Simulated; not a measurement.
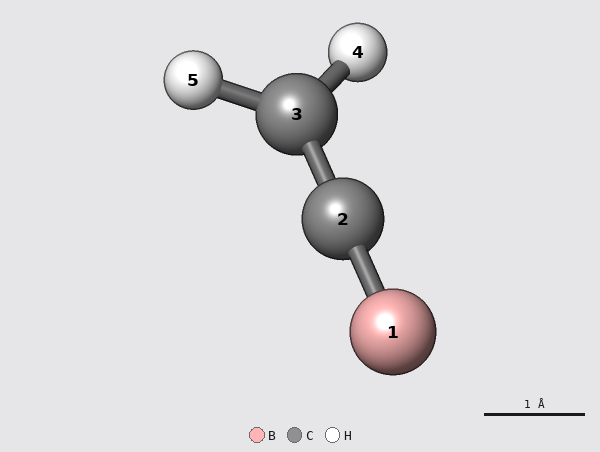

State: charge −1, singlet. The computed structure is the end point of a PBE0-D4/def2-TZVPD optimisation. No frequency run is at hand to confirm it as a minimum.

### How are the neighbours of atom 2 arranged?

C2 has 2 neighbours (B1 at 1.43, C3 at 1.32 Å); the arrangement is linear.

### What is the geometry at C3?

C3 has 3 neighbours (C2 at 1.32, H4 at 1.10, H5 at 1.10 Å); the arrangement is trigonal planar.

The PBE0-D4/def2-TZVPD run behind this (5 atoms in its input) needed 8.5 s (wall time) on 2 threads of Arm Neoverse V2. The host was shared, so the time is rough. The program was a development build.
